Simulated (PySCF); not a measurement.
# Excited-state calculation of CH$_{8}$BNSSi

- system: CH$_{8}$BNSSi, SMILES CSBN[SiH3]
- method: TDDFT CAM-B3LYP/def2-SVPD, vertical, IEF-PCM chloroform (non-equilibrium linear response), core orbitals frozen in the response (PySCF 2.14.0)

The geometry comes from this level: PBE0-D3(BJ)/def2-SVP. It belongs to a series of runs on one base structure; here: solvent chloroform.

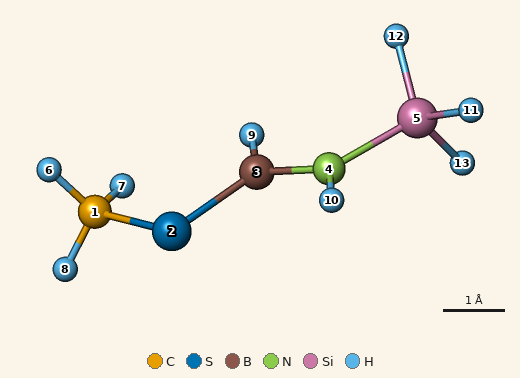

Figure 1. The structure as given in the input (ball-and-stick view, seen at a tilt; atoms are numbered from 1 in the order of the input).

Input:
```
{"job": {"kind": "uv", "xc": "CAM-B3LYP", "basis": "def2-SVPD", "solvent": "chloroform", "nstates": 6, "ntriplets": 0}, "charge": 0, "multiplicity": 1}
C     -2.901895     0.258461    -0.353633
S     -1.721417    -0.818977     0.508014
B     -0.119211    -0.121502     0.065914
N      1.075168    -0.660543     0.588425
Si     2.687258    -0.125604     0.146950
H     -3.379723     0.944185     0.359355
H     -2.391907     0.839038    -1.133072
H     -3.674587    -0.369264    -0.817537
H     -0.070395     0.818514    -0.697107
H      1.004847    -1.446543     1.228685
H      3.636181    -0.673995     1.160751
H      2.745604     1.364317     0.144792
H      3.099740    -0.616253    -1.203442
```

The first line tells a small driver script what to run in PySCF; the rest is the geometry in Å.

Run as:
```bash
OMP_NUM_THREADS=1 python <driver script> task.json out
```

The program's output:
```
coarse grid: 11448 points
cycle   1  E = -809.8144248911  dE =  2.128e-01  |g| = 3.617e-01  |ddm| = 4.738e+00
cycle   2  E = -809.8210415893  dE = -6.617e-03  |g| = 3.646e-01  |ddm| = 8.109e-01
cycle   3  E = -809.8489641681  dE = -2.792e-02  |g| = 5.483e-02  |ddm| = 3.756e-01
cycle   4  E = -809.8496823819  dE = -7.182e-04  |g| = 1.727e-02  |ddm| = 1.142e-01
cycle   5  E = -809.8497702243  dE = -8.784e-05  |g| = 2.894e-03  |ddm| = 3.756e-02
cycle   6  E = -809.8497728321  dE = -2.608e-06  |g| = 6.806e-04  |ddm| = 9.005e-03
final grid: 100056 points
cycle   7  E = -809.9411846309  dE = -1.509e-05  |g| = 2.775e-03  |ddm| = 3.804e-02
cycle   8  E = -809.9411844350  dE =  1.959e-07  |g| = 3.103e-03  |ddm| = 7.801e-03
cycle   9  E = -809.9411865326  dE = -2.098e-06  |g| = 2.454e-04  |ddm| = 3.110e-03
cycle  10  E = -809.9411865462  dE = -1.362e-08  |g| = 1.315e-04  |ddm| = 4.871e-04
cycle  11  E = -809.9411865511  dE = -4.826e-09  |g| = 2.304e-05  |ddm| = 2.421e-04
cycle  12  E = -809.9411865512  dE = -1.849e-10  |g| = 6.642e-06  |ddm| = 5.176e-05
```

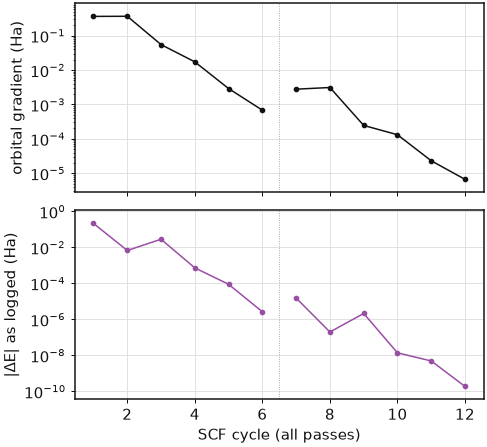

Figure 2. Convergence of the self-consistent field: orbital gradient and size of the energy change against the SCF cycle. The dotted line marks the change from a coarse to the final integration grid. The first 6 cycles use a coarse grid, the final grid takes over at cycle 7, and the field converges after 12 cycles in all.

```
converged SCF energy = -809.9411865512

Static polarisability (au): isotropic 105.165, principal 84.221 97.582 133.692

Singlet excitations
state   eV       nm        f      main configurations
  1   5.9666    207.8   0.23446   H->L+1 0.70, H->L 0.18
  2   6.0068    206.4   0.08519   H->L 0.49, H->L+1 0.23, H->L+2 0.13
  3   6.4944    190.9   0.03473   H->L+2 0.68, H->L 0.18
  4   6.9719    177.8   0.00083   H-1->L+1 0.82
  5   7.1175    174.2   0.01195   H->L+4 0.52, H-2->L 0.15, H->L+3 0.10
  6   7.4760    165.8   0.01770   H->L+7 0.37, H-2->L 0.18, H->L+4 0.13
```

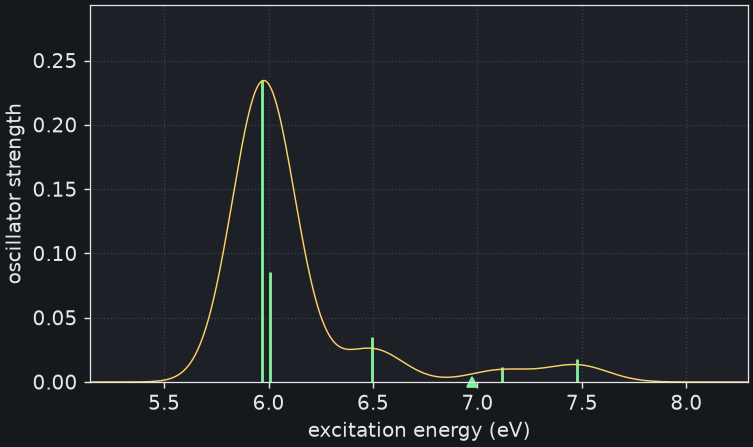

Figure 3. Computed excitations as sticks (degenerate states added up, dark ones marked on the axis), with a Gaussian envelope of 0.35 eV full width at half maximum, scaled to the tallest. Of the 6 states the lowest lies at 5.97 eV (f = 0.234); the strongest line is at 5.97 eV, or 208 nm (f = 0.234).

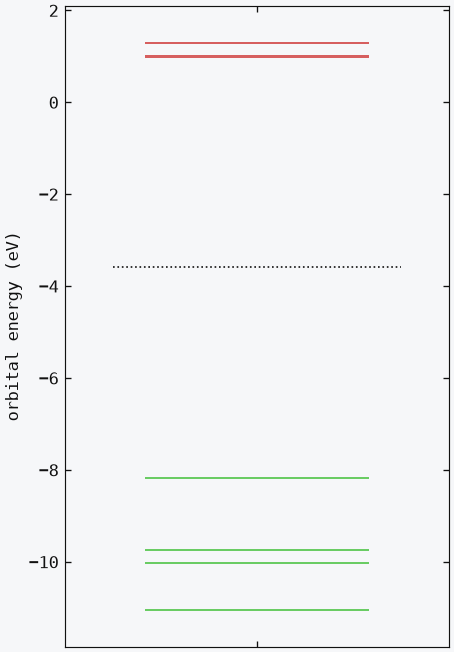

Figure 4. Orbital energies near the frontier; the dotted line parts filled from empty levels, and levels within 0.02 eV of each other stand side by side. Highest filled −8.17 eV, lowest empty 0.98 eV, 9.15 eV apart.

Results in brief:

- outcome: converged
- total energy: −809.941187 hartree
- HOMO: −8.17 eV
- LUMO: 0.98 eV
- dipole moment: 0.46 D
- mean polarisability: 105.16 a.u.
- lowest excitation: 5.97 eV
- hardware: 1 CPU thread, shared host
- wall time: 20 s
- peak memory: 0.88 GiB

Hardware used: one thread of Arm Neoverse V1. The machine was shared with other jobs.
